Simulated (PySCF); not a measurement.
**Single-point calculation of PH3O3 (charge +1)**

System: PH3O3 (phosphorous acid), charge +1, multiplicity 2.
Method: RPA (TPSSh)/6-311+G**, UKS (PySCF 2.14.0).

The geometry is that of the parent species in another charge or spin state. The geometry comes from this level: GFN2-xTB.

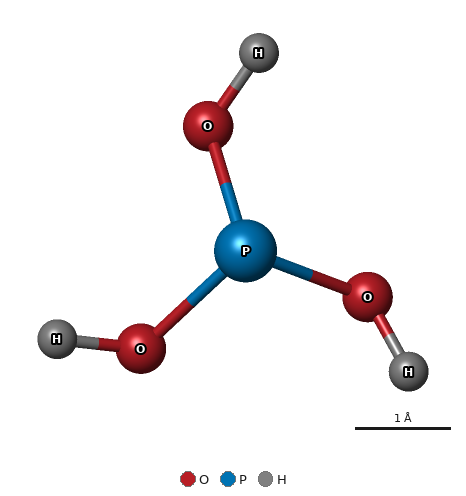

Figure 1. The input geometry (ball-and-stick view, seen at a tilt).

Input (input.py)
```python
from pyscf import gto, dft
from pyscf.gw.urpa import URPA

mol = gto.M(
    atom='start.xyz',
    max_memory=1860,
    verbose=3,
    charge=1,
    basis='6-311+g**',
    spin=1,
)

mf = dft.UKS(mol)
mf.xc = 'tpssh'
mf.conv_tol = 1e-10
mf.grids.level = 4
mf.kernel()
if not mf.converged:
    mf = mf.newton().run(mf.mo_coeff, mf.mo_occ)

rpa = URPA(mf, frozen=8)
rpa.kernel()
e_exx = mf.to_hf().energy_tot(mf.make_rdm1())
e_final = e_exx + rpa.e_corr
print('E(%s) = %.9f' % ('TPSSH', e_final))
```

File start.xyz
```
7
H3O3P
O     -0.971810     1.057130    -0.098030
P     -0.342140    -0.447050    -0.030380
O      0.584640    -0.239950     1.297000
O      0.828150    -0.246760    -1.151510
H     -1.711260     1.202700     0.489350
H      1.092000    -1.009990     1.546980
H      0.520420    -0.316080    -2.053410
```

Hardware: 1 thread of Arm Neoverse V2, 24 GiB of memory available, shared host.

Launch command:
```bash
OMP_NUM_THREADS=1 python input.py
```

Output
```
WARN: HOMO -0.287899319657356 >= LUMO -0.287899319657356

converged SCF energy = -568.629554421089  <S^2> = 0.75459582  2S+1 = 2.0045905
E(URPA) = -567.8645830959  E_corr = -1.03732815023064  E_hf = -566.827254945669
E(TPSSH) = -567.866585898
```

Summary

- outcome: converged
- total energy: −567.866586 hartree
- SCF energy: −568.629554 hartree
- correlation energy: −1.037328 hartree
- basis functions: 114
- ⟨S²⟩: 0.755
- wall time: 79 s
- peak memory: 0.68 GiB

Remarks

The record of the run, not the program, notes: dipole of an ion depends on the origin.
